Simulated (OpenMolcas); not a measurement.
# CH5OSi (SMILES [CH2][SiH2]O): UHF/ANO-R1 (sfX2C, RICD fitting)

Aim: an energy scan of CH5OSi. 

The calculation is run with OpenMolcas 26.06.

1 further run of the same task is left out (set aside as unsound or not needed). Runs told in other sessions of the task aren't counted.

### Step 1. The structure to begin with

CH5OSi has 8 atoms, charge 0, and is taken as a doublet. SMILES: `[CH2][SiH2]O`. The coordinates come from a PBE0-D4/def2-TZVP relaxation. This is one conformer, not always the lowest.

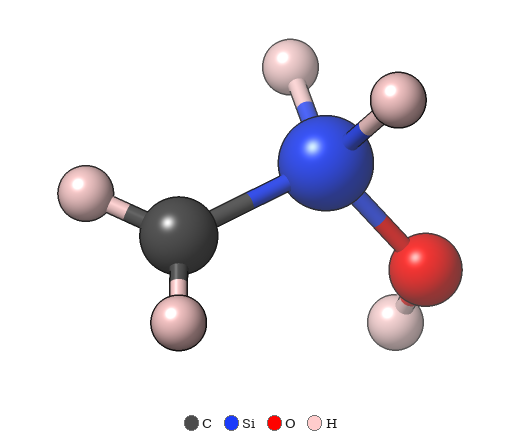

The structure, seen from a chosen angle (carbon dark grey, silicon blue, oxygen red, hydrogen pink).

### Step 2. An energy scan at UHF/ANO-R1 (sfX2C, RICD fitting)

The input, point1.xyz:

```xyz
8
R = 0.977
C     -0.872456     0.507676    -0.899219
Si     0.643044    -0.015324     0.003281
O      0.291844    -0.734524     1.446581
H     -0.970800     0.416800    -1.867000
H     -1.714056     0.981376    -0.401119
H      1.484644     1.150976     0.372781
H      1.420044    -0.922424    -0.887619
H     -0.266756    -1.512424     1.421581
```

The input, mol.input:

```
&gateway
coord
point1.xyz
basis
ANO-R1
group
NoSym
ricd
&seward
&scf
uhf
spin
2
prorbitals
0
>>> ForEach K in (1, 2, 3, 4, 5, 6, 7, 8, 9)
&gateway
coord
$CurrDir/point$K.xyz
basis
ANO-R1
group
NoSym
ricd
&seward
&scf
uhf
spin
2
prorbitals
0
fileorb
$Project.UhfOrb
>>> EndDo
```

The run is started by

```
$ export MOLCAS_MEM=1860
$ pymolcas mol.input > mol.log
```

What it wrote:

```text
--- Start Module: gateway ---

                                              &GATEWAY

                       available to each process: 1.9 GB of memory, 1 thread

++    Symmetry information:
      ---------------------

                    Character Table for C1

                             E
                    a        1  x, y, xy, Rz, z, xz, Ry, yz, Rx, I
--

++    Basis set information:
      ----------------------

      Basis set label: C.ANO-R...3S2P1D.

      Electronic valence basis set:
      ------------------
      Associated Effective Charge   6.000000 au
      Associated Actual Charge      6.000000 au
      Nuclear Model: Finite nucleus - Gaussian distribution
        Gaussian exponent, Xi/bohr**(-2):  6.80775E+08

      Shell  nPrim  nBasis  Cartesian Spherical Contaminant
         s      12       3        X
         p       7       2        X
         d       3       1                 X

      Basis set label: SI.ANO-R...4S3P1D.

      Electronic valence basis set:
      ------------------
      Associated Effective Charge  14.000000 au
      Associated Actual Charge     14.000000 au
      Nuclear Model: Finite nucleus - Gaussian distribution
        Gaussian exponent, Xi/bohr**(-2):  4.34677E+08

      Shell  nPrim  nBasis  Cartesian Spherical Contaminant
         s      16       4        X
         p      11       3        X
         d       7       1                 X

      Basis set label: O.ANO-R...3S2P1D.

      Electronic valence basis set:
      ------------------
      Associated Effective Charge   8.000000 au
      Associated Actual Charge      8.000000 au
      Nuclear Model: Finite nucleus - Gaussian distribution
        Gaussian exponent, Xi/bohr**(-2):  5.86314E+08

      Shell  nPrim  nBasis  Cartesian Spherical Contaminant
         s      13       3        X
         p       8       2        X
         d       4       1                 X

      Basis set label: H.ANO-R...2S1P.

      Electronic valence basis set:
      ------------------
      Associated Effective Charge   1.000000 au
      Associated Actual Charge      1.000000 au
      Nuclear Model: Finite nucleus - Gaussian distribution
        Gaussian exponent, Xi/bohr**(-2):  2.12482E+09

      Shell  nPrim  nBasis  Cartesian Spherical Contaminant
         s       7       2        X
         p       4       1        X
--

++    Molecular structure info:
      -------------------------

                    ************************************************
                    **** Cartesian Coordinates / bohr, angstrom ****
                    ************************************************

     Center  Label                x              y              z                     x              y              z
        1      C1              -1.648703       0.959369      -1.699278             -0.872456       0.507676      -0.899219
        2      SI2              1.215177      -0.028958       0.006200              0.643044      -0.015324       0.003281
        3      O3               0.551505      -1.388049       2.733642              0.291844      -0.734524       1.446581
[... 4 lines of this table left out ...]
        8      H8              -0.504096      -2.858067       2.686399             -0.266756      -1.512424       1.421581

                    ***************************************
                    *    InterNuclear Distances / bohr    *
                    ***************************************

               1 C1            2 SI2           3 O3            4 H4            5 H5            6 H6
    1 C1       0.000000
    2 SI2      3.476673        0.000000
    3 O3       5.477414        3.118738        0.000000
    4 H4       1.846263        4.739098        7.045318        0.000000
    5 H5       2.053451        4.896131        6.088891        3.283984        0.000000
    6 H6       5.205412        2.806149        4.679096        6.431968        6.227319        0.000000
    7 H7       5.106065        2.815795        4.912064        5.499344        6.990383        4.586926
    8 H8       5.925968        4.259486        1.810381        7.326765        6.446141        6.341455

               7 H7            8 H8
    7 H7       0.000000
    8 H8       5.517806        0.000000

                    *******************************************
                    *    InterNuclear Distances / angstrom    *
                    *******************************************

               1 C1            2 SI2           3 O3            4 H4            5 H5            6 H6
    1 C1       0.000000
    2 SI2      1.839776        0.000000
    3 O3       2.898523        1.650365        0.000000
    4 H4       0.977001        2.507823        3.728222        0.000000
    5 H5       1.086640        2.590921        3.222102        1.737810        0.000000
    6 H6       2.754585        1.484950        2.476071        3.403651        3.295355        0.000000
    7 H7       2.702013        1.490054        2.599352        2.910128        3.699151        2.427297
    8 H8       3.135887        2.254023        0.958012        3.877157        3.411151        3.355754

               7 H7            8 H8
    7 H7       0.000000
    8 H8       2.919897        0.000000

                    **************************************
                    *    Valence Bond Angles / degree    *
                    **************************************
                          Atom centers                 Phi
                      4 H4       1 C1       5 H5       114.62
                      6 H6       2 SI2      7 H7       109.35
--

            Nuclear Potential Energy            109.41023051 au

[... 55 lines left out ...]
      Nuclear repulsion energy =  109.41023051
[... 45 lines left out ...]
++ Convergence information
                               UHF SCF        iterations: Energy and convergence statistics
[... 17 lines left out ...]
       Convergence after  13 Iterations
[... 3 lines left out ...]
 *                                             SCF/KS-DFT Program, Final results                                             *
 *                                                       Final Results                                                       *
[... 87 lines left out ...]
      Title: Natural orbitals
[... 58 lines left out ...]
      Dipole Moment (debye):
[... 205 lines left out ...]
      Nuclear repulsion energy =  109.41023051
[... 45 lines left out ...]
++ Convergence information
                               UHF SCF        iterations: Energy and convergence statistics
[... 6 lines left out ...]
       Convergence after   2 Iterations
[... 3 lines left out ...]
 *                                             SCF/KS-DFT Program, Final results                                             *
 *                                                       Final Results                                                       *
[... 87 lines left out ...]
      Title: Natural orbitals
[... 78 lines left out ...]
      Dipole Moment (debye):
[... 206 lines left out ...]
      Nuclear repulsion energy =  105.07721139
[... 45 lines left out ...]
++ Convergence information
                               UHF SCF        iterations: Energy and convergence statistics
[... 13 lines left out ...]
       Convergence after   9 Iterations
[... 3 lines left out ...]
 *                                             SCF/KS-DFT Program, Final results                                             *
 *                                                       Final Results                                                       *
[... 29 lines left out ...]
++    Molecular charges:
      ------------------

      Mulliken charges per centre
      ---------------------------

                            C1                      SI2                     O3                      H4                      H5                      H6
                     alpha        beta       alpha        beta       alpha        beta       alpha        beta       alpha        beta       alpha        beta
      Total        4.1147      2.0683      6.8221      6.8537      4.2689      4.2440      0.0019      1.0061      0.4192      0.4817      0.4936      0.4625
      Total              6.1830                 13.6758                  8.5129                  1.0080                  0.9009                  0.9562

      Charge           -0.1830                  0.3242                 -0.5129                 -0.0080                  0.0991                  0.0438

                            H7                      H8
                     alpha        beta       alpha        beta
      Total        0.4850      0.4873      0.3946      0.3963
      Total              0.9723                  0.7909

      Charge            0.0277                  0.2091

      Total electronic charge=   33.000000

      Total            charge=   -0.000000
--

++    Static properties:
      ------------------

      LoProp Charges per center

                   C1       SI2      O3       H4       H5       H6       H7       H8
      Nuclear      6.0000  14.0000   8.0000   1.0000   1.0000   1.0000   1.0000   1.0000
      Electronic  -6.5131 -13.1756  -8.7942  -1.0046  -0.7466  -1.0855  -1.1134  -0.5670

      Total       -0.5131   0.8244  -0.7942  -0.0046   0.2534  -0.0855  -0.1134   0.4330
--

++    Natural Bond Order analysis
      ---------------------------
      Based on LoProp computed density
      -------------------------------------------------------------------------------------
      Atom A       Atom B       Bond Order | Atom A       Atom B       Bond Order
        SI2          H6             0.818  |   SI2          H7             0.815
      -------------------------------------------------------------------------------------
      NBO located      3.265 electrons involved in    2 bonds.
      NBO located      0.998 non-bonded electrons on atom C1
      NBO located      0.978 non-bonded electrons on atom SI2
      NBO located      1.000 non-bonded electrons on atom SI2
      NBO located      0.999 non-bonded electrons on atom SI2
      NBO located      0.999 non-bonded electrons on atom SI2
      NBO located      0.992 non-bonded electrons on atom SI2
      NBO located      0.999 non-bonded electrons on atom O3
      The remaining    8.572 electrons are to be considered as diffuse
--

++    Molecular orbitals:
      -------------------

      Title: Natural orbitals

      Molecular orbitals for symmetry species 1: a

          Orbital            1         2         3         4         5         6         7         8         9        10
          Energy          -68.9675  -20.5676   -6.1670   -4.2576   -4.2667   -4.2556   -9.6018   -1.0628   -2.0881   -1.0769
          Occ. No.          2.0000    2.0000    2.0000    2.0000    2.0000    2.0000    2.0000    2.0000    2.0000    2.0000

[... 70 lines of this table left out ...]
       71 H8     2pz       -0.0000   -0.0002   -0.0002    0.0000    0.0008   -0.0006   -0.0026    0.0197    0.0152    0.0037

          Orbital           11        12        13        14        15        16        17        18        19        20
          Energy           -0.6140   -0.5997   -0.5056   -0.5455   -0.8192   -0.2061   -0.1338   -0.1486    0.5145    0.6039
          Occ. No.          2.0000    1.9998    1.9997    1.9979    1.9944    1.0930    1.0000    0.9070    0.0056    0.0021

[... 70 lines of this table left out ...]
       71 H8     2pz        0.0012    0.0199    0.0024   -0.0018    0.0022   -0.0024    0.0032    0.0025    0.0001   -0.0019

          Orbital           21        22        23        24        25        26        27        28        29        30
          Energy            0.4756    0.5217    0.6748    0.9230    1.0673    1.3130    1.4731    1.1511    1.4627    1.5166
          Occ. No.          0.0003    0.0002    0.0000    0.0000    0.0000    0.0000    0.0000    0.0000    0.0000    0.0000

[... 70 lines of this table left out ...]
       71 H8     2pz       -0.0130    0.0323   -0.0057   -0.0103    0.0531    0.0956    0.0175    0.0179   -0.0228    0.0327

          Orbital           31        32        33        34        35        36        37        38        39        40
          Energy            1.4630    1.9089    0.3815    0.4973    0.6895    0.4409    0.5181    1.2776    0.7056    0.5398
          Occ. No.          0.0000    0.0000    0.0000    0.0000    0.0000    0.0000    0.0000    0.0000    0.0000    0.0000

[... 70 lines of this table left out ...]
       71 H8     2pz        0.0506    0.0614    0.0183    0.0345    0.0607    0.0421    0.0186    0.0208   -0.0076   -0.0375

          Orbital           41        42        43        44        45        46        47        48        49        50
          Energy            0.9062    0.9271    1.0591    1.3262    1.3348    1.8693    1.4471    1.6492    1.1025    2.0314
          Occ. No.          0.0000    0.0000    0.0000    0.0000    0.0000    0.0000    0.0000    0.0000    0.0000    0.0000

[... 70 lines of this table left out ...]
       71 H8     2pz        0.0194    0.0905   -0.0904   -0.0120    0.0003   -0.3011   -0.0884    0.3829   -0.3634   -0.2217

          Orbital           51        52        53        54        55        56        57        58        59        60
          Energy            1.4901    1.6445    1.4074    1.8884    2.9172    2.1000    1.1804    2.0267    1.5256    2.5050
          Occ. No.          0.0000    0.0000    0.0000    0.0000    0.0000    0.0000    0.0000    0.0000    0.0000    0.0000

[... 70 lines of this table left out ...]
       71 H8     2pz       -0.5349    0.4380   -0.2514    0.0787    0.6396    0.2179   -0.3370   -0.3023   -0.1077   -0.2699

          Orbital           61        62        63        64        65        66        67
          Energy            2.8435    1.0285    1.8987    1.8616    3.4130    1.0705    1.7004
          Occ. No.          0.0000    0.0000    0.0000    0.0000    0.0000    0.0000    0.0000

[... 70 lines of this table left out ...]
       71 H8     2pz       -0.0162   -0.0956   -0.1414    0.0928   -0.0587    0.0757    0.0734
--

++    Molecular properties:
      ---------------------

      Charge (e):
                      =   -0.0000
      Dipole Moment (debye):
      Origin of the operator (angstrom)=    0.4248    0.1108    2.4035
                   X= -1.1609E+00               Y= -6.8405E-01               Z= -3.0031E-01           Total=  1.3805E+00
      Quadrupole Moment (debye*angstrom):
      Origin of the operator (angstrom)=    0.4248    0.1108    2.4035
                  XX= -2.7434E+01              XY=  9.5919E-01              XZ= -1.9186E+00              YY= -2.5770E+01
                  YZ= -8.4101E-01              ZZ= -3.2461E+01
      In traceless form (debye*angstrom)
                  XX=  1.6818E+00              XY=  1.4388E+00              XZ= -2.8779E+00              YY=  4.1774E+00
                  YZ= -1.2615E+00              ZZ= -5.8592E+00
--

--- Stop Module: scf /rc=_RC_ALL_IS_WELL_ ---
--- Module scf spent 1 second ---

>>> END FOREACH

.##################.
.# Happy landing! #.
.##################.

    Timing: Wall=43.43 User=38.86 System=4.44
```

Wall time 44 s (1 thread of Arm Neoverse V1, shared host); peak memory 0.083 GiB.

The scan, from its lowest point:

```
H4–C1 (Å)  energy (kJ/mol)
    0.977             23.4
    1.086              0.0
    1.194             19.5
    1.357             87.6
    1.574            198.8
    1.846            297.4
    2.172            343.5
    2.606            360.9
    3.258            366.0
```

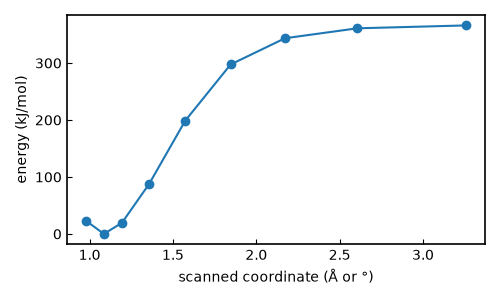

Energy along the scan.

### Step 3. Results

Level: UHF/ANO-R1 (sfX2C, RICD fitting).

| quantity | value |
| --- | --- |
| lowest energy of the scan | -405.29731 Eh |
